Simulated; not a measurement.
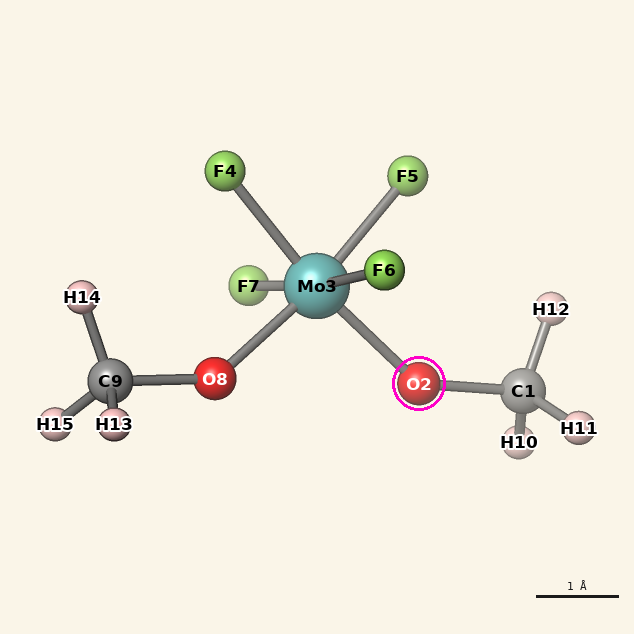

Orthographic view. Atoms fade into the background with distance from the viewer. Charge 0, singlet. Computed geometry: PBE0-D4/def2-TZVP optimisation.

Which atoms are bonded to the circled atom?

The circled atom is O2; it is bonded to C1, Mo3.

Of C9 and H15, which is nearer the viewer?

C9; the bond to H15 points away from the viewer, so it looks shorter than its 1.09 Å.

What is the shortest path along bonds from the circled atom to H14?

O2–Mo3–O8–C9–H14, 4 bonds; through space the two are 4.67 Å apart.

Which atom is nearest the viewer?

H13, 2.2 Å in front of the mean position.

Time and hardware: the PBE0-D4/def2-TZVP relaxation behind this took 50 s of wall time on one NVIDIA H100 GPU, with 4 threads of AMD EPYC 7R13. Shared host and GPU; development build.
